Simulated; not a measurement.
Run report: CH6B2FN, molecular dynamics (part 1 of 3)

CH6B2FN, computed with RKS r2SCAN-D4/def2-SVP.

It belongs to a series of runs on one base structure; here: dynamics from the highest image of the converged band. Figures and captions count atoms from 1; the log counts them from 0 in places.

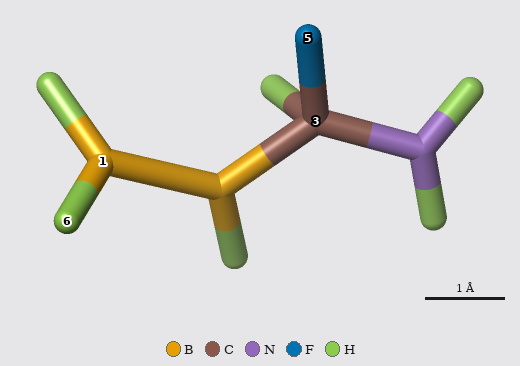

Fig. 1: The structure as given in the input (stick view, seen at a tilt; atoms are numbered from 1 in the order of the input). Bond lengths as drawn: B–B 1.66 Å, B–C 1.52 Å, B–H 1.21 Å, C–F 1.37 Å, C–H 1.21 Å, C–N 1.39 Å and H–N 1.01 to 1.02 Å.

**Input file**
```yaml
crystal:
  periodic: [false, false, false]
  atoms:
    - { symbol: B, position_ang: [-1.755042, 1.131956, 0.122698] }
    - { symbol: B, position_ang: [-0.755637, -0.17829, -0.096249] }
    - { symbol: C, position_ang: [0.749186, -0.078073, 0.097933] }
    - { symbol: "N", position_ang: [1.64565, -1.109196, 0.358338] }
    - { symbol: F, position_ang: [1.295178, 1.115157, 0.506088] }
    - { symbol: H, position_ang: [-2.527982, 1.137338, 1.057071] }
    - { symbol: H, position_ang: [-1.788067, 2.104069, -0.596586] }
    - { symbol: H, position_ang: [-1.120247, -1.25674, -0.517145] }
    - { symbol: H, position_ang: [0.497363, 0.119836, -1.071664] }
    - { symbol: H, position_ang: [1.26277, -2.038943, 0.231586] }
    - { symbol: H, position_ang: [2.562126, -1.004015, -0.071567] }
basis:
  gaussian: { orbitals: def2-SVP }
hamiltonian:
  xc: r2scan
  dispersion: d4
md:
  timestep: 0.5
  n_steps: 200
  ensemble: nve
  temperature: 300.0
  initial_velocities: maxwell_boltzmann
  seed: 3394
```

Launch command:
```bash
dft run input.yaml --threads 2 --pin off --max-ram 3072MiB --backend cpu --events-out ev --progress --plain --runs-dir out
```

**Log**
```
Engine: dft, x86_64-unknown-linux-gnu
Functional definition: r2SCAN
  parameter k0 = 0.174
  parameter k1 = 0.065
  parameter a1 = 4.9479
  exchange = r2scan_x(k0 = k0, k1 = k1, a1 = a1)
  correlation = r2scan_c
1134 factors; their error is unknown
mean field evaluation 1: about -6677.9193 eV, gradient 4.8e1 eV
mean field evaluation 2: about -6674.5229 eV, gradient 6.2e1 eV
mean field evaluation 4: about -6683.3952 eV, gradient 2.4e0 eV
mean field evaluation 8: about -6683.3642 eV, gradient 2.6e-1 eV
mean field evaluation 16: about -6683.3643 eV, gradient 1.6e-5 eV
mean field -6683.36430112 eV, -245.6091079192 hartree, gradient 1.6e-5 eV, S^2 0.000000; 0 other end points of the search recorded, 0 dependent functions left out
the calculation of the forces begins
reference -6683.36431116 eV, -245.6091082881 hartree; 19, 19 occupied and 81, 81 virtual orbitals, 1134 factors
md step     0: t =     0.00 fs  T =   300.0 K  F+E_penalty+E_count = -6683.40774028 eV  E_kin = 0.349002 eV  conserved = -6683.05873828 eV  (27 SCF iters)
these checks for a lower state are left out or cut short: starts, cluster_reference, orbital_swaps, neighbouring_geometries, increment
1134 factors; their error is unknown
mean field -6683.35506980 eV, -245.6087686745 hartree, gradient 1.1e-5 eV, S^2 0.000000; 0 other end points of the search recorded, 0 dependent functions left out
the calculation of the forces begins
reference -6683.35507984 eV, -245.6087690433 hartree; 19, 19 occupied and 81, 81 virtual orbitals, 1134 factors
md step     1: t =     0.50 fs  T =   292.2 K  F+E_penalty+E_count = -6683.39848000 eV  E_kin = 0.339953 eV  conserved = -6683.05852733 eV  (32 SCF iters)
[... from here on the SCF iterations and repeated set-up lines of each step are left out, up to the last step ...]
md step     2: t =     1.00 fs  T =   271.3 K  F+E_penalty+E_count = -6683.37368492 eV  E_kin = 0.315608 eV  conserved = -6683.05807739 eV  (32 SCF iters)
md step     3: t =     1.50 fs  T =   243.0 K  F+E_penalty+E_count = -6683.34029576 eV  E_kin = 0.282739 eV  conserved = -6683.05755649 eV  (32 SCF iters)
md step     4: t =     2.00 fs  T =   214.4 K  F+E_penalty+E_count = -6683.30647984 eV  E_kin = 0.249366 eV  conserved = -6683.05711394 eV  (32 SCF iters)
md step     5: t =     2.50 fs  T =   191.1 K  F+E_penalty+E_count = -6683.27922373 eV  E_kin = 0.222366 eV  conserved = -6683.05685729 eV  (32 SCF iters)
md step     6: t =     3.00 fs  T =   176.9 K  F+E_penalty+E_count = -6683.26258444 eV  E_kin = 0.205742 eV  conserved = -6683.05684262 eV  (31 SCF iters)
md step     7: t =     3.50 fs  T =   171.7 K  F+E_penalty+E_count = -6683.25679067 eV  E_kin = 0.199724 eV  conserved = -6683.05706647 eV  (32 SCF iters)
md step     8: t =     4.00 fs  T =   172.7 K  F+E_penalty+E_count = -6683.25833932 eV  E_kin = 0.200884 eV  conserved = -6683.05745488 eV  (32 SCF iters)
md step     9: t =     4.50 fs  T =   174.8 K  F+E_penalty+E_count = -6683.26122187 eV  E_kin = 0.203358 eV  conserved = -6683.05786409 eV  (32 SCF iters)
md step    10: t =     5.00 fs  T =   172.9 K  F+E_penalty+E_count = -6683.25922414 eV  E_kin = 0.201114 eV  conserved = -6683.05810978 eV  (32 SCF iters)
md step    11: t =     5.50 fs  T =   163.9 K  F+E_penalty+E_count = -6683.24877229 eV  E_kin = 0.190729 eV  conserved = -6683.05804354 eV  (32 SCF iters)
md step    12: t =     6.00 fs  T =   149.1 K  F+E_penalty+E_count = -6683.23110777 eV  E_kin = 0.173446 eV  conserved = -6683.05766162 eV  (32 SCF iters)
md step    13: t =     6.50 fs  T =   133.3 K  F+E_penalty+E_count = -6683.21219598 eV  E_kin = 0.155032 eV  conserved = -6683.05716351 eV  (31 SCF iters)
md step    14: t =     7.00 fs  T =   122.7 K  F+E_penalty+E_count = -6683.19961854 eV  E_kin = 0.142759 eV  conserved = -6683.05685986 eV  (32 SCF iters)
md step    15: t =     7.50 fs  T =   121.2 K  F+E_penalty+E_count = -6683.19792442 eV  E_kin = 0.140977 eV  conserved = -6683.05694789 eV  (32 SCF iters)
md step    16: t =     8.00 fs  T =   127.5 K  F+E_penalty+E_count = -6683.20572230 eV  E_kin = 0.148370 eV  conserved = -6683.05735233 eV  (32 SCF iters)
md step    17: t =     8.50 fs  T =   136.6 K  F+E_penalty+E_count = -6683.21676827 eV  E_kin = 0.158966 eV  conserved = -6683.05780206 eV  (29 SCF iters)
md step    18: t =     9.00 fs  T =   142.6 K  F+E_penalty+E_count = -6683.22398942 eV  E_kin = 0.165943 eV  conserved = -6683.05804638 eV  (31 SCF iters)
md step    19: t =     9.50 fs  T =   142.1 K  F+E_penalty+E_count = -6683.22332289 eV  E_kin = 0.165323 eV  conserved = -6683.05799951 eV  (32 SCF iters)
md step    20: t =    10.00 fs  T =   135.3 K  F+E_penalty+E_count = -6683.21517530 eV  E_kin = 0.157444 eV  conserved = -6683.05773112 eV  (32 SCF iters)
md step    21: t =    10.50 fs  T =   125.6 K  F+E_penalty+E_count = -6683.20348778 eV  E_kin = 0.146107 eV  conserved = -6683.05738040 eV  (31 SCF iters)
md step    22: t =    11.00 fs  T =   117.4 K  F+E_penalty+E_count = -6683.19362383 eV  E_kin = 0.136543 eV  conserved = -6683.05708093 eV  (32 SCF iters)
md step    23: t =    11.50 fs  T =   114.6 K  F+E_penalty+E_count = -6683.19025067 eV  E_kin = 0.133326 eV  conserved = -6683.05692493 eV  (32 SCF iters)
md step    24: t =    12.00 fs  T =   119.4 K  F+E_penalty+E_count = -6683.19582717 eV  E_kin = 0.138872 eV  conserved = -6683.05695558 eV  (32 SCF iters)
md step    25: t =    12.50 fs  T =   131.3 K  F+E_penalty+E_count = -6683.20987046 eV  E_kin = 0.152700 eV  conserved = -6683.05717026 eV  (32 SCF iters)
md step    26: t =    13.00 fs  T =   147.4 K  F+E_penalty+E_count = -6683.22899748 eV  E_kin = 0.171477 eV  conserved = -6683.05752041 eV  (32 SCF iters)
md step    27: t =    13.50 fs  T =   163.2 K  F+E_penalty+E_count = -6683.24774477 eV  E_kin = 0.189837 eV  conserved = -6683.05790792 eV  (31 SCF iters)
md step    28: t =    14.00 fs  T =   173.6 K  F+E_penalty+E_count = -6683.26017582 eV  E_kin = 0.201983 eV  conserved = -6683.05819295 eV  (32 SCF iters)
md step    29: t =    14.50 fs  T =   175.2 K  F+E_penalty+E_count = -6683.26209940 eV  E_kin = 0.203868 eV  conserved = -6683.05823115 eV  (32 SCF iters)
md step    30: t =    15.00 fs  T =   167.9 K  F+E_penalty+E_count = -6683.25325417 eV  E_kin = 0.195301 eV  conserved = -6683.05795340 eV  (31 SCF iters)
md step    31: t =    15.50 fs  T =   155.4 K  F+E_penalty+E_count = -6683.23823243 eV  E_kin = 0.180780 eV  conserved = -6683.05745223 eV  (32 SCF iters)
md step    32: t =    16.00 fs  T =   144.4 K  F+E_penalty+E_count = -6683.22492257 eV  E_kin = 0.167938 eV  conserved = -6683.05698407 eV  (32 SCF iters)
md step    33: t =    16.50 fs  T =   140.8 K  F+E_penalty+E_count = -6683.22057576 eV  E_kin = 0.163754 eV  conserved = -6683.05682213 eV  (32 SCF iters)
md step    34: t =    17.00 fs  T =   146.7 K  F+E_penalty+E_count = -6683.22771849 eV  E_kin = 0.170664 eV  conserved = -6683.05705411 eV  (32 SCF iters)
md step    35: t =    17.50 fs  T =   159.3 K  F+E_penalty+E_count = -6683.24283923 eV  E_kin = 0.185320 eV  conserved = -6683.05751879 eV  (32 SCF iters)
md step    36: t =    18.00 fs  T =   172.6 K  F+E_penalty+E_count = -6683.25876331 eV  E_kin = 0.200821 eV  conserved = -6683.05794277 eV  (28 SCF iters)
md step    37: t =    18.50 fs  T =   181.1 K  F+E_penalty+E_count = -6683.26877543 eV  E_kin = 0.210648 eV  conserved = -6683.05812716 eV  (32 SCF iters)
md step    38: t =    19.00 fs  T =   182.0 K  F+E_penalty+E_count = -6683.26974030 eV  E_kin = 0.211710 eV  conserved = -6683.05802983 eV  (32 SCF iters)
md step    39: t =    19.50 fs  T =   176.4 K  F+E_penalty+E_count = -6683.26289325 eV  E_kin = 0.205161 eV  conserved = -6683.05773262 eV  (32 SCF iters)
md step    40: t =    20.00 fs  T =   167.9 K  F+E_penalty+E_count = -6683.25267781 eV  E_kin = 0.195309 eV  conserved = -6683.05736846 eV  (31 SCF iters)
md step    41: t =    20.50 fs  T =   161.3 K  F+E_penalty+E_count = -6683.24470013 eV  E_kin = 0.187637 eV  conserved = -6683.05706347 eV  (30 SCF iters)
md step    42: t =    21.00 fs  T =   160.6 K  F+E_penalty+E_count = -6683.24371161 eV  E_kin = 0.186802 eV  conserved = -6683.05690935 eV  (32 SCF iters)
md step    43: t =    21.50 fs  T =   167.8 K  F+E_penalty+E_count = -6683.25211451 eV  E_kin = 0.195162 eV  conserved = -6683.05695271 eV  (32 SCF iters)
md step    44: t =    22.00 fs  T =   182.2 K  F+E_penalty+E_count = -6683.26919790 eV  E_kin = 0.212007 eV  conserved = -6683.05719103 eV  (32 SCF iters)
md step    45: t =    22.50 fs  T =   200.8 K  F+E_penalty+E_count = -6683.29119695 eV  E_kin = 0.233630 eV  conserved = -6683.05756676 eV  (32 SCF iters)
md step    46: t =    23.00 fs  T =   218.6 K  F+E_penalty+E_count = -6683.31225602 eV  E_kin = 0.254292 eV  conserved = -6683.05796449 eV  (32 SCF iters)
md step    47: t =    23.50 fs  T =   230.4 K  F+E_penalty+E_count = -6683.32629104 eV  E_kin = 0.268062 eV  conserved = -6683.05822881 eV  (31 SCF iters)
md step    48: t =    24.00 fs  T =   233.1 K  F+E_penalty+E_count = -6683.32941270 eV  E_kin = 0.271191 eV  conserved = -6683.05822170 eV  (31 SCF iters)
md step    49: t =    24.50 fs  T =   227.0 K  F+E_penalty+E_count = -6683.32197395 eV  E_kin = 0.264058 eV  conserved = -6683.05791557 eV  (30 SCF iters)
md step    50: t =    25.00 fs  T =   216.1 K  F+E_penalty+E_count = -6683.30885447 eV  E_kin = 0.251396 eV  conserved = -6683.05745820 eV  (31 SCF iters)
md step    51: t =    25.50 fs  T =   206.3 K  F+E_penalty+E_count = -6683.29712846 eV  E_kin = 0.240015 eV  conserved = -6683.05711345 eV  (32 SCF iters)
md step    52: t =    26.00 fs  T =   202.0 K  F+E_penalty+E_count = -6683.29208876 eV  E_kin = 0.235009 eV  conserved = -6683.05707930 eV  (31 SCF iters)
md step    53: t =    26.50 fs  T =   203.7 K  F+E_penalty+E_count = -6683.29429672 eV  E_kin = 0.236957 eV  conserved = -6683.05733925 eV  (32 SCF iters)
md step    54: t =    27.00 fs  T =   208.1 K  F+E_penalty+E_count = -6683.29979246 eV  E_kin = 0.242097 eV  conserved = -6683.05769556 eV  (29 SCF iters)
md step    55: t =    27.50 fs  T =   210.7 K  F+E_penalty+E_count = -6683.30302872 eV  E_kin = 0.245099 eV  conserved = -6683.05792970 eV  (31 SCF iters)
md step    56: t =    28.00 fs  T =   208.3 K  F+E_penalty+E_count = -6683.30021122 eV  E_kin = 0.242280 eV  conserved = -6683.05793099 eV  (31 SCF iters)
md step    57: t =    28.50 fs  T =   200.6 K  F+E_penalty+E_count = -6683.29109432 eV  E_kin = 0.233376 eV  conserved = -6683.05771810 eV  (31 SCF iters)
md step    58: t =    29.00 fs  T =   190.3 K  F+E_penalty+E_count = -6683.27879997 eV  E_kin = 0.221408 eV  conserved = -6683.05739178 eV  (32 SCF iters)
md step    59: t =    29.50 fs  T =   181.6 K  F+E_penalty+E_count = -6683.26830750 eV  E_kin = 0.211231 eV  conserved = -6683.05707613 eV  (32 SCF iters)
md step    60: t =    30.00 fs  T =   178.5 K  F+E_penalty+E_count = -6683.26450982 eV  E_kin = 0.207633 eV  conserved = -6683.05687683 eV  (32 SCF iters)
md step    61: t =    30.50 fs  T =   183.7 K  F+E_penalty+E_count = -6683.27051750 eV  E_kin = 0.213658 eV  conserved = -6683.05685913 eV  (32 SCF iters)
md step    62: t =    31.00 fs  T =   197.3 K  F+E_penalty+E_count = -6683.28659767 eV  E_kin = 0.229559 eV  conserved = -6683.05703868 eV  (32 SCF iters)
md step    63: t =    31.50 fs  T =   217.1 K  F+E_penalty+E_count = -6683.30992568 eV  E_kin = 0.252549 eV  conserved = -6683.05737704 eV  (32 SCF iters)
md step    64: t =    32.00 fs  T =   238.5 K  F+E_penalty+E_count = -6683.33522570 eV  E_kin = 0.277445 eV  conserved = -6683.05778103 eV  (31 SCF iters)
md step    65: t =    32.50 fs  T =   256.3 K  F+E_penalty+E_count = -6683.35628636 eV  E_kin = 0.298172 eV  conserved = -6683.05811437 eV  (32 SCF iters)
md step    66: t =    33.00 fs  T =   266.4 K  F+E_penalty+E_count = -6683.36811610 eV  E_kin = 0.309878 eV  conserved = -6683.05823800 eV  (32 SCF iters)
md step    67: t =    33.50 fs  T =   267.3 K  F+E_penalty+E_count = -6683.36906337 eV  E_kin = 0.310981 eV  conserved = -6683.05808267 eV  (31 SCF iters)
md step    68: t =    34.00 fs  T =   261.4 K  F+E_penalty+E_count = -6683.36178886 eV  E_kin = 0.304073 eV  conserved = -6683.05771617 eV  (31 SCF iters)
md step    69: t =    34.50 fs  T =   253.4 K  F+E_penalty+E_count = -6683.35215246 eV  E_kin = 0.294823 eV  conserved = -6683.05732946 eV  (31 SCF iters)
md step    70: t =    35.00 fs  T =   248.6 K  F+E_penalty+E_count = -6683.34629473 eV  E_kin = 0.289178 eV  conserved = -6683.05711635 eV  (32 SCF iters)
md step    71: t =    35.50 fs  T =   249.8 K  F+E_penalty+E_count = -6683.34769521 eV  E_kin = 0.290551 eV  conserved = -6683.05714419 eV  (32 SCF iters)
md step    72: t =    36.00 fs  T =   256.8 K  F+E_penalty+E_count = -6683.35610710 eV  E_kin = 0.298775 eV  conserved = -6683.05733186 eV  (32 SCF iters)
md step    73: t =    36.50 fs  T =   267.5 K  F+E_penalty+E_count = -6683.36869687 eV  E_kin = 0.311155 eV  conserved = -6683.05754222 eV  (29 SCF iters)
md step    74: t =    37.00 fs  T =   278.9 K  F+E_penalty+E_count = -6683.38213787 eV  E_kin = 0.324469 eV  conserved = -6683.05766923 eV  (32 SCF iters)
md step    75: t =    37.50 fs  T =   289.4 K  F+E_penalty+E_count = -6683.39430277 eV  E_kin = 0.336626 eV  conserved = -6683.05767661 eV  (32 SCF iters)
md step    76: t =    38.00 fs  T =   298.6 K  F+E_penalty+E_count = -6683.40491516 eV  E_kin = 0.347324 eV  conserved = -6683.05759067 eV  (31 SCF iters)
md step    77: t =    38.50 fs  T =   307.5 K  F+E_penalty+E_count = -6683.41521071 eV  E_kin = 0.357737 eV  conserved = -6683.05747341 eV  (30 SCF iters)
md step    78: t =    39.00 fs  T =   317.7 K  F+E_penalty+E_count = -6683.42700195 eV  E_kin = 0.369610 eV  conserved = -6683.05739180 eV  (31 SCF iters)
md step    79: t =    39.50 fs  T =   330.3 K  F+E_penalty+E_count = -6683.44161714 eV  E_kin = 0.384222 eV  conserved = -6683.05739498 eV  (31 SCF iters)
md step    80: t =    40.00 fs  T =   345.2 K  F+E_penalty+E_count = -6683.45908922 eV  E_kin = 0.401586 eV  conserved = -6683.05750343 eV  (31 SCF iters, 3 dispersion substeps)
md step    81: t =    40.50 fs  T =   361.1 K  F+E_penalty+E_count = -6683.47780227 eV  E_kin = 0.420097 eV  conserved = -6683.05770521 eV  (32 SCF iters, 3 dispersion substeps)
md step    82: t =    41.00 fs  T =   375.4 K  F+E_penalty+E_count = -6683.49467415 eV  E_kin = 0.436719 eV  conserved = -6683.05795501 eV  (32 SCF iters, 3 dispersion substeps)
md step    83: t =    41.50 fs  T =   384.9 K  F+E_penalty+E_count = -6683.50590170 eV  E_kin = 0.447728 eV  conserved = -6683.05817417 eV  (31 SCF iters, 3 dispersion substeps)
md step    84: t =    42.00 fs  T =   386.8 K  F+E_penalty+E_count = -6683.50822566 eV  E_kin = 0.449958 eV  conserved = -6683.05826730 eV  (31 SCF iters, 3 dispersion substeps)
md step    85: t =    42.50 fs  T =   380.1 K  F+E_penalty+E_count = -6683.50040875 eV  E_kin = 0.442242 eV  conserved = -6683.05816634 eV  (31 SCF iters, 3 dispersion substeps)
md step    86: t =    43.00 fs  T =   366.5 K  F+E_penalty+E_count = -6683.48423866 eV  E_kin = 0.426354 eV  conserved = -6683.05788430 eV  (30 SCF iters, 3 dispersion substeps)
md step    87: t =    43.50 fs  T =   349.6 K  F+E_penalty+E_count = -6683.46426053 eV  E_kin = 0.406728 eV  conserved = -6683.05753297 eV  (32 SCF iters, 3 dispersion substeps)
md step    88: t =    44.00 fs  T =   334.2 K  F+E_penalty+E_count = -6683.44603319 eV  E_kin = 0.388766 eV  conserved = -6683.05726684 eV  (32 SCF iters, 3 dispersion substeps)
md step    89: t =    44.50 fs  T =   323.7 K  F+E_penalty+E_count = -6683.43376852 eV  E_kin = 0.376579 eV  conserved = -6683.05718914 eV  (31 SCF iters, 3 dispersion substeps)
md step    90: t =    45.00 fs  T =   319.3 K  F+E_penalty+E_count = -6683.42872878 eV  E_kin = 0.371424 eV  conserved = -6683.05730480 eV  (31 SCF iters, 3 dispersion substeps)
```

Cost: the r2SCAN-D4/def2-SVP dynamics run behind this (11 atoms in its input) needed 3.3 min on 2 threads of AMD EPYC 9R45 (Zen 5), with a peak memory of 0.17 GiB. The host was shared, so the time is rough. The program was a development build.
